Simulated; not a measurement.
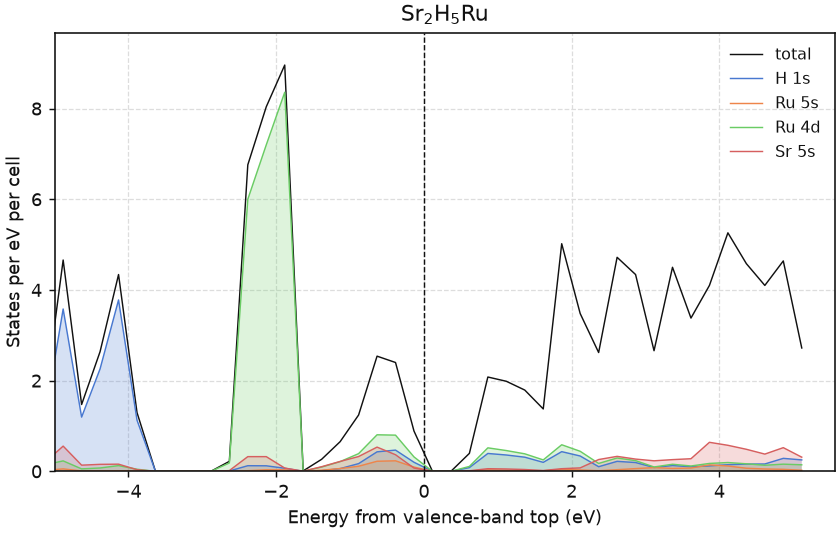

Density of states. Energies are counted from the top of the valence band. The partial curves are projected on Löwdin-orthogonalised atomic shells; they sum to less than the total at higher energies, where shells without a projector contribute.

The material is Sr2H5Ru (defect cell), 8 atoms in the cell, cell charge −1 e; a = 5.35 Å, b = 5.48 Å, c = 5.41 Å, α = 59.73°, β = 61.91°, γ = 59.74°.

DFT with r2SCAN, PAW plane waves, spin-polarised, 4×4×4 k mesh, Fermi-Dirac smearing of 0.1 eV.

> Metal or insulator, going by the density of states?

There is a gap; over the k points computed it is 0.56 eV.

> How wide is the upper valence band?

The upper group of valence states starts about 2.6 eV under the valence-band top, with a gap beneath it; it holds about 8 electrons a cell.

> Where is the tallest peak in the window, and which states make it?

The tallest peak in the window is at −1.9 eV; by projected weight it is Ru 4d almost alone.

> Which states form the top of the valence band?

By projected weight, the top eV of the valence band is Ru 4d (40 %), Sr 5s (25 %) and H 1s (25 %).

The atoms aren't at rest in this cell (largest force 1.2 eV/Å), so the relaxed material can differ. The run started without moments. The cell carries a charge of -1 e on a uniform background.

Cost: the run behind this (8 atoms in its input) took 55 s on one thread (processor not recorded). The program was a development build.
